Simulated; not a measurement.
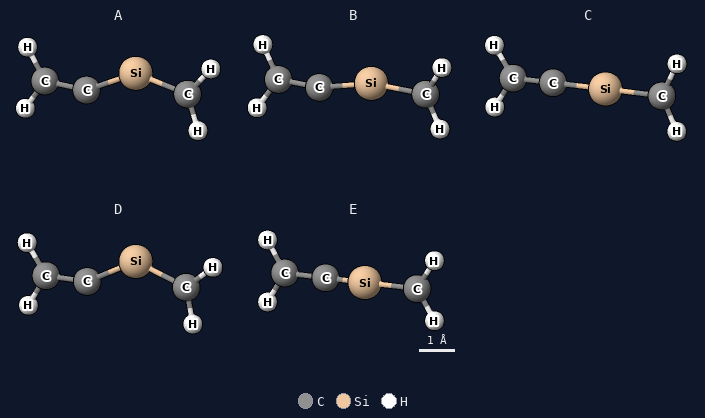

5 geometries from one relaxation of C3H4Si, in shuffled order. Style: ball-and-stick. Shown at a tilt.



Theory: RKS PBE-D4/def2-SVP. Set-up: force threshold 0.03 eV/Å; at most 250 steps.

### Order the frames from highest to lowest energy.

E, C, B, A, D. They are steps 0, 2, 13, 17, 23, at +6.820 eV, +0.452 eV, +0.182 eV, +0.034 eV relative to the last. Over 19 accepted moves (23 points after the start) the energy falls by 6.820 eV. The largest force component goes from 42 to 0.026 eV/Å. The line search rejected the trial steps at points 6, 8, 14, 18 of the run, counted from 0. The forces were under the threshold at step 9 (counted from 0), but the run went on from there. The atom that moves furthest after the best rigid fit is the Si atom (0.68 Å). Largest moves by element: Si 0.68 Å, H 0.46 Å, C 0.16 Å. Near-neighbour distances that change, for instance: C–Si 1.265 → 1.749 Å, C–Si 2.579 → 2.991 Å, C–Si 1.685 → 1.729 Å, C–H 1.060 → 1.101 Å. Among the angles between lasting bonds that change: C–Si–C 180.0° → 133.6°, C–C–Si 180.0° → 152.7°, C–C–H 120.9° → 124.4°. Cost: 26 s on 2 threads of Arm Neoverse V1, on a shared host.
